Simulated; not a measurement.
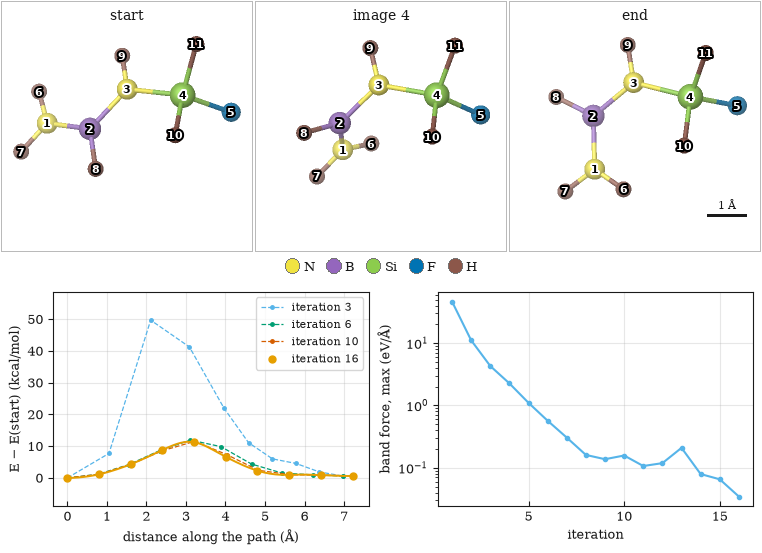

NEB run on BSiN$_{2}$H$_{6}$F. Images are numbered from 0 (start) to 9 (end). The plot follows the band through its iterations. The picture is a ball-and-stick view, seen at a tilt.

These are results of RKS PBE-D4/def2-SVP, not measurements. Run with 8 movable images; no climbing image; force threshold 0.05 eV/Å; iteration limit 60; starting path through a guess of the saddle point.

Q: Judge this run.

A: The run is converged, with reservations. The band converged in 16 iterations. The largest component of the band force went from 47 to 0.034 eV/Å. No image climbed, so unless symmetry puts the highest image on the saddle point, the true maximum along this path can be higher. The first iteration put the highest image at 357.3 kcal/mol. Forward barrier 11.3 kcal/mol, backward barrier 10.7 kcal/mol, with image 4 at the top; the reaction energy is +0.6 kcal/mol.

Timing: the PBE-D4/def2-SVP path search behind this (11 atoms in its input) took 4.1 min of wall time on 2 threads of Arm Neoverse V1, with a peak memory of 0.14 GiB. The host was shared with other jobs. The program was a development build.
